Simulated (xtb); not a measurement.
**One shape, several levels: C3H2O2 (SMILES O=C1C=CO1)**

Aim: a comparison of 3 runs (GFN2-xTB, GFN0-xTB, GFN1-xTB) of C3H2O2. 

Program for the calculation: xtb 6.7.1.

7 further runs of the same task are left out: 7 set aside as unsound or not needed.

## (1) The molecule

C3H2O2 has 7 atoms, charge 0, and is taken as a singlet. As SMILES, `O=C1C=CO1`. The shape was relaxed beforehand at GFN2-xTB.

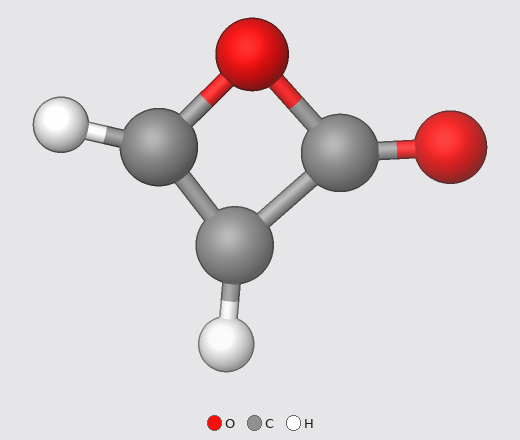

Viewed from a chosen angle; oxygen red, carbon grey, hydrogen white.

## (2) Energy and forces at GFN2-xTB (run 1)

The input, .CHRG:

```
0
```

The input, .UHF:

```
0
```

The input, mol.coord:

```
$coord
     -0.673366109988     -3.365280974517      2.324419825073  o
     -0.282665233722     -1.674675291643      0.935697890608  c
     -0.114668581242      1.139126907924      0.889248422465  c
      0.405761993480      0.889116141636     -1.570551382176  c
      0.279263726697     -1.753155617599     -1.690662374658  o
     -0.321763667240      2.628949190057      2.232484649110  h
      0.823278083454      2.007229295055     -3.206808541706  h
$end
```

Run with:

```console
xtb mol.coord --json --grad > run.log
```

The program printed:

```text
* xtb version 6.7.1
[...]
          :  # basis functions                  22          :
[...]
          :  # electrons                        26          :
[...]
          :  Hamiltonian                  GFN2-xTB          :
[...]
          :  net charge                          0          :
          :  unpaired electrons                  0          :
[...]
   *** convergence criteria satisfied after 11 iterations ***
[...]
         ::                     SUMMARY                     ::
         :::::::::::::::::::::::::::::::::::::::::::::::::::::
         :: total energy             -15.491700968409 Eh    ::
         :: gradient norm              0.000839335274 Eh/a0 ::
         :: HOMO-LUMO gap              3.074266171915 eV    ::
         ::.................................................::
         :: SCC energy               -15.657907913170 Eh    ::
         :: -> isotropic ES            0.039101070652 Eh    ::
         :: -> anisotropic ES          0.000487129006 Eh    ::
         :: -> anisotropic XC          0.001212551316 Eh    ::
         :: -> dispersion             -0.003167477259 Eh    ::
         :: repulsion energy           0.166206944760 Eh    ::
         :: add. restraining           0.000000000000 Eh    ::
         :: total charge               0.000000000000 e     ::
         :::::::::::::::::::::::::::::::::::::::::::::::::::::
[...]
        13        2.0000           -0.4355601             -11.8522 (HOMO)
        14                         -0.3225829              -8.7779 (LUMO)
[...]
          | TOTAL ENERGY              -15.491700968409 Eh   |
          | GRADIENT NORM               0.000839335274 Eh/α |
          | HOMO-LUMO GAP               3.074266171915 eV   |
           -------------------------------------------------
[...]
```

Standard error:

```text
normal termination of xtb
```

Wall time 0.046 s (1 thread of Intel Xeon Platinum 8259CL at 2.50GHz (Skylake/Cascade Lake), shared host).

## (3) Energy and gradient at GFN0-xTB (run 2)

The input, detailed.inp:

```
$chrg 0
$spin 0
$end
```

The input, struc.xyz:

```xyz
7
start
O     -0.356330    -1.780830     1.230030
C     -0.149580    -0.886200     0.495150
C     -0.060680     0.602800     0.470570
C      0.214720     0.470500    -0.831100
O      0.147780    -0.927730    -0.894660
H     -0.170270     1.391180     1.181380
H      0.435660     1.062180    -1.696970
```

Run with:

```console
xtb struc.xyz --input detailed.inp --grad --gfn 0 > run.log
```

The program printed:

```text
* xtb version 6.7.1
[...]
          :  # basis functions                  24          :
[...]
          :  # electrons                        26          :
[...]
 Zeroth order Hamiltonian       ...        0 min,  0.000 sec ( 13.894%)
[...]
         ::                     SUMMARY                     ::
         :::::::::::::::::::::::::::::::::::::::::::::::::::::
         :: total energy             -13.900315369529 Eh    ::
         :: gradient norm              0.035359376904 Eh/a0 ::
         :: HOMO-LUMO gap              2.930523222812 eV    ::
         ::.................................................::
         :: H0 energy                -13.968766953346 Eh    ::
         :: repulsion energy           0.161147232621 Eh    ::
         :: electrostat energy        -0.055082239517 Eh    ::
         :: -> Gsolv                   0.000000000000 Eh    ::
         ::    -> Gsasa                0.000000000000 Eh    ::
         ::    -> Gshift               0.000000000000 Eh    ::
         :: dispersion energy         -0.001466173452 Eh    ::
         :: short-range corr.         -0.036147235835 Eh    ::
         :: add. restraining           0.000000000000 Eh    ::
         :: total charge              -0.000000000000 e     ::
         :::::::::::::::::::::::::::::::::::::::::::::::::::::
[...]
        13        2.0000           -0.3994373             -10.8692 (HOMO)
        14                         -0.2917425              -7.9387 (LUMO)
[...]
          | TOTAL ENERGY              -13.900315369529 Eh   |
          | GRADIENT NORM               0.035359376904 Eh/α |
          | HOMO-LUMO GAP               2.930523222812 eV   |
           -------------------------------------------------
[...]
```

Standard error:

```text
normal termination of xtb
```

Run time: 0.043 s. Hardware: 1 thread of Intel Xeon Platinum 8259CL at 2.50GHz (Skylake/Cascade Lake), shared host.

## (4) Energy and forces at GFN1-xTB (run 3)

.CHRG is that of step 2.

.UHF is that of step 2.

The input, start.xyz:

```xyz
7

O     -0.35633000    -1.78083000     1.23003000
C     -0.14958000    -0.88620000     0.49515000
C     -0.06068000     0.60280000     0.47057000
C      0.21472000     0.47050000    -0.83110000
O      0.14778000    -0.92773000    -0.89466000
H     -0.17027000     1.39118000     1.18138000
H      0.43566000     1.06218000    -1.69697000
```

Run with:

```console
xtb start.xyz --json --grad --gfn 1 | tee out.txt
```

The program printed:

```text
* xtb version 6.7.1
[...]
          :  # basis functions                  24          :
[...]
          :  # electrons                        26          :
[...]
          :  Hamiltonian                  GFN1-xTB          :
[...]
          :  net charge                          0          :
          :  unpaired electrons                  0          :
[...]
   *** convergence criteria satisfied after 12 iterations ***
[...]
         ::                     SUMMARY                     ::
         :::::::::::::::::::::::::::::::::::::::::::::::::::::
         :: total energy             -16.737462901462 Eh    ::
         :: gradient norm              0.011389870611 Eh/a0 ::
         :: HOMO-LUMO gap              3.365548907351 eV    ::
         ::.................................................::
         :: SCC energy               -16.903462895160 Eh    ::
         :: -> electrostatic           0.082973826921 Eh    ::
         :: repulsion energy           0.167649746581 Eh    ::
         :: dispersion energy         -0.001649752883 Eh    ::
         :: halogen bond corr.         0.000000000000 Eh    ::
         :: add. restraining           0.000000000000 Eh    ::
         :: total charge              -0.000000000000 e     ::
         :::::::::::::::::::::::::::::::::::::::::::::::::::::
[...]
        13        2.0000           -0.4668294             -12.7031 (HOMO)
        14                         -0.3431478              -9.3375 (LUMO)
[...]
          | TOTAL ENERGY              -16.737462901462 Eh   |
          | GRADIENT NORM               0.011389870611 Eh/α |
          | HOMO-LUMO GAP               3.365548907351 eV   |
           -------------------------------------------------
[...]
```

Standard error:

```text
normal termination of xtb
```

Run time: 0.068 s. Hardware: 1 thread of Intel Xeon Platinum 8259CL at 2.50GHz (Skylake/Cascade Lake), shared host.

## (5) Overview of the runs

| run | level | energy (Eh) | dipole moment (D) | HOMO energy (eV) | LUMO energy (eV) | wall time |
| --- | --- | --- | --- | --- | --- | --- |
| 1 | GFN2-xTB | -15.491701 | 3.49 | -11.85 | -8.78 | 0.046 s |
| 2 | GFN0-xTB | -13.900315 | 2.38 | -10.87 | -7.94 | 0.043 s |
| 3 | GFN1-xTB | -16.737463 | 4.58 | -12.70 | -9.34 | 0.068 s |

## (6) Results

| quantity | value |
| --- | --- |
| run 3: total energy | -16.73746 Eh |
| run 3: dipole moment | 4.58 D |
| run 3: HOMO energy | -12.70 eV |
| run 3: LUMO energy | -9.34 eV |
| run 3: HOMO–LUMO gap | 3.37 eV |
| run 3: dispersion energy | -4.33 kJ/mol |
| run 3: largest force on an atom | 0.368 eV/Å |

The dipole moment (its size) runs from 2.38 D (GFN0-xTB) to 4.58 D (GFN1-xTB). The HOMO–LUMO gap runs from 2.93 eV (GFN0-xTB) to 3.37 eV (GFN1-xTB). Force-field and semi-empirical energies have zeros of their own, so their totals don't compare. All runs together took 0.16 s, the longest 0.068 s.
